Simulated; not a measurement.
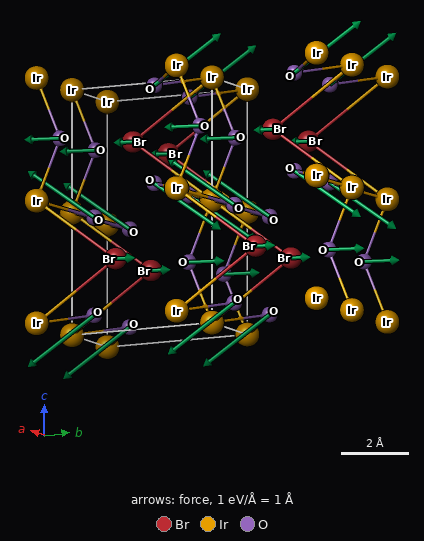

Starting geometry of solid IrBrO$_{3}$ (a generated structure, set up in Cmcm) with the computed forces as green arrows. Style: ball-and-stick. Shown: the cell of the calculation, repeated 2 × 2 × 1 with one cell outlined, from a free direction.

The start is a swapped structure.

These are results of an electronic-structure code, DFT, PAW plane waves, r2SCAN, not measurements.

The input:
```yaml
crystal:
  lattice:
    - [3.19641157, 0.0, 0.0]
    - [1.59820579, -5.03581943, 0.0]
    - [0.0, 0.0, -7.43879023]
  atoms:
    - { symbol: Br, position: [0.25034, 0.49932, 0.75] }
    - { symbol: Br, position: [0.74966, 0.50068, 0.25] }
    - { symbol: Ir, position: [0.0, 0.0, 0.0] }
    - { symbol: Ir, position: [0.0, 0.0, 0.5] }
    - { symbol: O, position: [0.92551, 0.14898, 0.75] }
    - { symbol: O, position: [0.07449, 0.85102, 0.25] }
    - { symbol: O, position: [0.62667, 0.74666, 0.94975] }
    - { symbol: O, position: [0.37333, 0.25334, 0.44975] }
    - { symbol: O, position: [0.37333, 0.25334, 0.05025] }
    - { symbol: O, position: [0.62667, 0.74666, 0.55025] }
  symmetry: { tolerance: 0.0003 }
kpoints:
  mp_grid: { grid: [6, 6, 3], shift: [0, 0, 0] }
magnetization:
  spin_polarized: false
scf:
  occupations: { method: fermi_dirac }
  lower_state_search: "off"
hamiltonian:
  pseudopotentials: { kind: paw }
  xc: r2scan
basis:
  ecutwfc: 500
  fft_grid_basis: typed
relax:
  max_steps: 60
  f_tol: 0.03
output:
  forces: true
  stress: true
  eigenvalues: true
  bader: true
  populations: true
  elf: true
  write_potential: true
  volumetric_format: npy
  dos:
    e_range: [-12, 8]
    de: 0.05
    projected: { site_lists: { Br: [Br], Ir: [Ir], O: [O] } }
  write_density: true
checkpoint:
  read: saved_state
```

Launched with:
```bash
dft run input.yaml --threads 2 --pin off --max-ram 3584MiB --backend cpu --events-out ev --progress --plain --runs-dir out
```

Question: What follows when this structure is relaxed?

Answer: It isn't relaxed: the largest force vector, on O atoms, is 2.65 eV/Å. The final displacements follow the starting forces only in part (cosine between the two patterns 0.61). Over 7 accepted moves (8 points after the start) the energy falls by 311 meV per atom. Largest force component: 2.2 eV/Å at the start, 0.0078 eV/Å at the end. 1 step only repeated the SCF at the same geometry. The largest moves, 0.78 Å, are those of O5 and O6. O5 goes along [1 −2 0]. Largest moves by element: O 0.78 Å, Br 0.44 Å. Ir stays in place. The lattice vectors keep their values. Some distances before and after: Br1–O8 2.554 → 2.020 Å, Br1–O10 2.513 → 3.007 Å, Br1–Ir3 3.133 → 3.498 Å, Ir3–O5 2.005 → 1.860 Å. Bond angles that change, for instance: Ir3–O5–Ir4 136.1° → 178.4°, O7–Ir3–O7 100.5° → 104.3°, O7–Ir3–O9 79.5° → 75.7°. The space group stays Cmcm (No. 63).

Timing: the run behind this (10 atoms in its input) took 92 s of wall time on 2 threads (processor not recorded). The program was a development build.
